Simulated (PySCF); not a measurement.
## AlH5S: frequency calculation

System: AlH5S (Al(H2S)H3).
Method: HF/STO-3G, RHF (PySCF 2.14.0).

The geometry was optimised with HF/STO-3G saddle symmetrised. Figures and captions count atoms from 1; the log counts them from 0 in places.

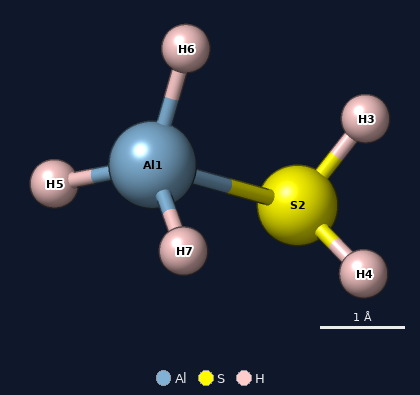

Figure 1. The input geometry (ball-and-stick view, seen at a tilt; atoms are numbered from 1 in the order of the input). Sticks mark near contacts.

### Results in brief

```tsv
quantity	value
outcome	converged
total energy	−635.071764 hartree
basis functions	23
HOMO	−8.52 eV
LUMO	10.72 eV
zero-point energy	0.050517 hartree
dipole moment	3.92 D
wavenumbers, lowest and highest	119i and 3322 cm⁻¹
hardware	1 thread of Intel Xeon @ 2.50GHz (Skylake/Cascade Lake), 189 GiB of memory available, shared host
wall time	8.4 s
peak memory	0.12 GiB
```

### Input (calc.py)
```python
from pyscf import gto, scf, symm
from pyscf.hessian import thermo

mol = gto.M(
    atom='''
Al   0.054418  -0.024312  -1.286883
S   -0.022298  -0.023671   1.134443
H    0.380359   1.208909   1.433500
H   -1.303079   0.241630   1.380093
H    0.794344  -1.287262  -1.496153
H    0.789029   1.251485  -1.444281
H   -1.408002  -0.010897  -1.513981
''',
    basis='sto-3g',
    max_memory=1860,
    verbose=4,
    spin=0,
)

mf = scf.RHF(mol)
mf.kernel()

e_tot = mf.e_tot
print('E(%s) = %.9f' % ('HF', e_tot))
hess = mf.Hessian().kernel()
modes = thermo.harmonic_analysis(mol, hess)
thermo.dump_normal_mode(mol, modes)
symm.geom.TOLERANCE = 1e-3  # for the symmetry number
th = thermo.thermo(mf, modes['freq_au'], 500, 101325)
thermo.dump_thermo(mol, th)
```

Launched with:
```bash
OMP_NUM_THREADS=1 python calc.py
```

### Output
```
PySCF version 2.14.0

[INPUT] num. atoms = 7
[INPUT] num. electrons = 34
[INPUT] charge = 0
[INPUT] spin (= nelec alpha-beta = 2S) = 0
[INPUT] symmetry False subgroup None
[INPUT] Mole.unit = angstrom
[INPUT] Symbol           X                Y                Z      unit          X                Y                Z       unit  Magmom
[INPUT]  1 Al     0.054418000000  -0.024312000000  -1.286883000000 AA    0.102835116247  -0.045943021540  -2.431856424359 Bohr   0.0
[INPUT]  2 S     -0.022298000000  -0.023671000000   1.134443000000 AA   -0.042137113126  -0.044731707095   2.143786573930 Bohr   0.0
[INPUT]  3 H      0.380359000000   1.208909000000   1.433500000000 AA    0.718774339013   2.284506919522   2.708922399564 Bohr   0.0
[INPUT]  4 H     -1.303079000000   0.241630000000   1.380093000000 AA   -2.462462428672   0.456614523479   2.607997796429 Bohr   0.0
[INPUT]  5 H      0.794344000000  -1.287262000000  -1.496153000000 AA    1.501092608692  -2.432572630560  -2.827319410446 Bohr   0.0
[INPUT]  6 H      0.789029000000   1.251485000000  -1.444281000000 AA    1.491048714339   2.364963899001  -2.729295536913 Bohr   0.0
[INPUT]  7 H     -1.408002000000  -0.010897000000  -1.513981000000 AA   -2.660738162840  -0.020592345579  -2.861009447795 Bohr   0.0

nuclear repulsion = 86.9697841392449
number of shells = 15
number of NR pGTOs = 69
number of NR cGTOs = 23
basis = sto-3g
ecp = {}

******** <class 'pyscf.scf.hf.RHF'> ********
method = RHF
initial guess = minao
damping factor = 0
level_shift factor = 0
DIIS = <class 'pyscf.scf.diis.CDIIS'>
diis_start_cycle = 1
diis_space = 8
diis_damp = 0
SCF conv_tol = 1e-09
SCF conv_tol_grad = None
SCF max_cycles = 50
direct_scf = True
direct_scf_tol = 1e-13
Set gradient conv threshold to 3.16228e-05
Initial guess from minao.
init E= -634.476738314943
  HOMO = -0.320175670032719  LUMO = 0.270096867392161  gap/eV = 16.06213
cycle= 1 E= -635.044148543072  delta_E= -0.567  |g|= 0.216  |ddm|= 2.54
  HOMO = -0.293180931330443  LUMO = 0.380592097810578  gap/eV = 18.33430
cycle= 2 E= -635.070296500612  delta_E= -0.0261  |g|= 0.0469  |ddm|= 0.441
  HOMO = -0.311530884232294  LUMO = 0.388146362445335  gap/eV = 19.03919
cycle= 3 E= -635.071723960856  delta_E= -0.00143  |g|= 0.00784  |ddm|= 0.115
  HOMO = -0.313041797856538  LUMO = 0.39389959162028  gap/eV = 19.23686
cycle= 4 E= -635.071764122396  delta_E= -4.02e-05  |g|= 0.000709  |ddm|= 0.0213
  HOMO = -0.313026290563877  LUMO = 0.393985093865367  gap/eV = 19.23876
cycle= 5 E= -635.071764433045  delta_E= -3.11e-07  |g|= 8.08e-05  |ddm|= 0.00196
  HOMO = -0.313050729290396  LUMO = 0.394021452115184  gap/eV = 19.24041
cycle= 6 E= -635.071764437637  delta_E= -4.59e-09  |g|= 1.21e-05  |ddm|= 0.000253
  HOMO = -0.313047735299469  LUMO = 0.394020289421355  gap/eV = 19.24030
cycle= 7 E= -635.071764437744  delta_E= -1.07e-10  |g|= 2.38e-06  |ddm|= 3.79e-05
  HOMO = -0.313047906594672  LUMO = 0.394020570316841  gap/eV = 19.24031
Extra cycle  E= -635.071764437748  delta_E= -4.09e-12  |g|= 8.39e-07  |ddm|= 6.1e-06
converged SCF energy = -635.071764437748
E(HF) = -635.071764438
Mode                                 0                   1                   2
Irrep
Freq [cm^-1]                     -118.6293            343.0418            526.6825
Reduced mass [au]                   1.0264             11.0051              1.0630
Force const [Dyne/A]               -0.0085              0.7630              0.1737
Char temp [K]                       0.0000            493.5608            757.7788
Normal mode                   x     y     z       x     y     z       x     y     z
       0  Al                 0.00  0.00  0.00    0.01 -0.00 -0.14    0.00 -0.00 -0.00
       1   S                -0.02 -0.01 -0.00   -0.01  0.00  0.12    0.01 -0.01  0.04
       2   H                 0.53 -0.20  0.05   -0.01 -0.00  0.14   -0.09  0.17 -0.56
       3   H                 0.09  0.56 -0.03   -0.00  0.00  0.14   -0.07  0.18 -0.53
       4   H                 0.30  0.17  0.01    0.01 -0.01 -0.08   -0.02  0.06 -0.43
       5   H                -0.28  0.16 -0.01    0.01  0.00 -0.09   -0.04  0.05  0.20
       6   H                -0.00 -0.33  0.00   -0.00 -0.01 -0.08   -0.03  0.06  0.18
Mode                                 3                   4                   5
Irrep
Freq [cm^-1]                      543.9979            675.6060            722.3038
Reduced mass [au]                   1.0110              1.1030              1.0829
Force const [Dyne/A]                0.1763              0.2966              0.3329
Char temp [K]                     782.6918            972.0465           1039.2343
Normal mode                   x     y     z       x     y     z       x     y     z
       0  Al                 0.01  0.00  0.00   -0.02  0.03 -0.00    0.03  0.02  0.00
       1   S                 0.01  0.00  0.00    0.02 -0.03  0.02   -0.03 -0.02 -0.00
       2   H                -0.07 -0.10  0.52   -0.05  0.08 -0.32    0.04  0.06 -0.42
       3   H                -0.10  0.01 -0.55   -0.03  0.10 -0.31    0.05 -0.01  0.42
       4   H                -0.09 -0.05 -0.01    0.01 -0.06  0.68   -0.03 -0.02 -0.01
       5   H                -0.04 -0.02 -0.43    0.01 -0.03 -0.33   -0.02 -0.02 -0.52
       6   H                -0.06 -0.03  0.43    0.03 -0.02 -0.32   -0.05 -0.02  0.53
Mode                                 6                   7                   8
Irrep
Freq [cm^-1]                     1013.0275           1064.9977           1072.6123
Reduced mass [au]                   1.0765              1.0574              1.0577
Force const [Dyne/A]                0.6509              0.7066              0.7170
Char temp [K]                    1457.5210           1532.2946           1543.2503
Normal mode                   x     y     z       x     y     z       x     y     z
       0  Al                -0.00 -0.00  0.05    0.03  0.03  0.00    0.03 -0.03 -0.00
       1   S                -0.00  0.00  0.01   -0.00 -0.00  0.00   -0.00  0.00 -0.00
       2   H                 0.01 -0.00  0.01    0.01  0.00 -0.03    0.01 -0.01  0.01
       3   H                -0.01 -0.01  0.01    0.01  0.01  0.02    0.00 -0.01  0.03
       4   H                -0.03  0.07 -0.53   -0.66 -0.37 -0.04   -0.15 -0.14  0.08
       5   H                -0.03 -0.06 -0.56   -0.16  0.14  0.10   -0.66  0.37 -0.02
       6   H                 0.09  0.01 -0.56    0.03 -0.55 -0.08    0.04  0.56 -0.05
Mode                                 9                  10                  11
Irrep
Freq [cm^-1]                     1555.2453           2656.7826           2693.9209
Reduced mass [au]                   1.0382              1.0102              1.0593
Force const [Dyne/A]                1.4795              4.2013              4.5294
Char temp [K]                    2237.6518           3822.5186           3875.9524
Normal mode                   x     y     z       x     y     z       x     y     z
       0  Al                 0.00 -0.00  0.00    0.00 -0.00  0.01   -0.03 -0.03 -0.00
       1   S                 0.01 -0.02 -0.01    0.00 -0.00  0.00   -0.00 -0.00 -0.00
       2   H                -0.66  0.16  0.16   -0.00  0.00  0.00   -0.00 -0.00  0.00
       3   H                 0.19  0.64  0.19   -0.00  0.00  0.00   -0.00 -0.00 -0.00
       4   H                -0.00  0.00 -0.02    0.25 -0.42 -0.07   -0.06  0.09  0.02
       5   H                -0.01  0.00 -0.00    0.31  0.54 -0.06    0.35  0.61 -0.08
       6   H                 0.00  0.01 -0.00   -0.59  0.00 -0.09    0.65 -0.01  0.10
Mode                                12                  13                  14
Irrep
Freq [cm^-1]                     2702.1909           3281.5774           3322.2768
Reduced mass [au]                   1.0596              1.0360              1.0406
Force const [Dyne/A]                4.5583              6.5730              6.7673
Char temp [K]                    3887.8510           4721.4593           4780.0166
Normal mode                   x     y     z       x     y     z       x     y     z
       0  Al                 0.03 -0.03 -0.00    0.00 -0.00 -0.00    0.00  0.00  0.00
       1   S                 0.00 -0.00 -0.00    0.01 -0.02 -0.01    0.03  0.02  0.00
       2   H                -0.00 -0.00  0.00    0.21  0.63  0.16   -0.21 -0.65 -0.16
       3   H                 0.00  0.00  0.00   -0.68  0.13  0.13   -0.66  0.14  0.13
       4   H                -0.42  0.72  0.12   -0.00  0.00  0.00   -0.00 -0.00 -0.00
       5   H                 0.14  0.22 -0.03   -0.00 -0.00  0.00   -0.00 -0.00 -0.00
       6   H                -0.41 -0.00 -0.06    0.00  0.00  0.00   -0.00 -0.00  0.00
temperature 500.0000 [K]
pressure 101325.00 [Pa]
Rotational constants [GHz] 51.62836 4.97938 4.95541
Symmetry number 1
Zero-point energy (ZPE) 0.05052 [Eh]   132631.548 [J/mol]
                           tot       elec      trans        rot        vib
Entropy [J/mol/K]       307.327      0.000    171.377    102.887     33.064
Cv [J/mol/K]             73.281      0.000     12.472     12.472     48.338
Cp [J/mol/K]             81.596      0.000     20.786     12.472     48.338
Internal energy [J/mol]                      6235.845   6235.845 143343.135
Internal energy [Eh]   -635.01242  -635.07176
Enthalpy [J/mol]                            10393.075   6235.845 143343.135
Enthalpy [Eh]          -635.01083
Gibbs free energy [J/mol]                  -75295.264 -45207.449 126811.062
Gibbs free energy [Eh] -635.06936
```

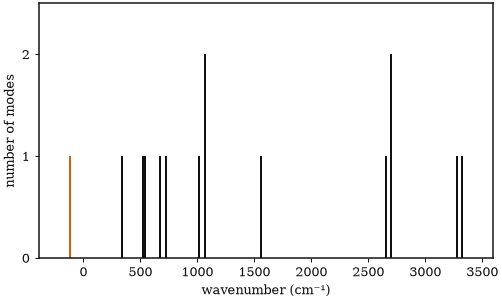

Figure 2. Harmonic vibrational wavenumbers from the force constants; neighbouring modes closer than 16 cm⁻¹ are counted in one stick, and imaginary ones are drawn at negative wavenumbers. 15 modes from 119i to 3322 cm⁻¹, 1 imaginary beyond 8i (119i cm⁻¹): a first-order saddle point, if the geometry is stationary.

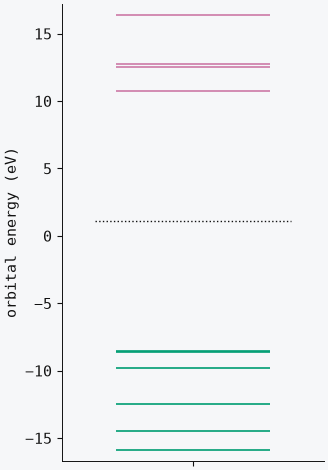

Figure 3. Orbital energies near the frontier; the dotted line parts filled from empty levels, and levels within 0.02 eV of each other stand side by side. Highest filled −8.52 eV, lowest empty 10.72 eV, 19.24 eV apart.
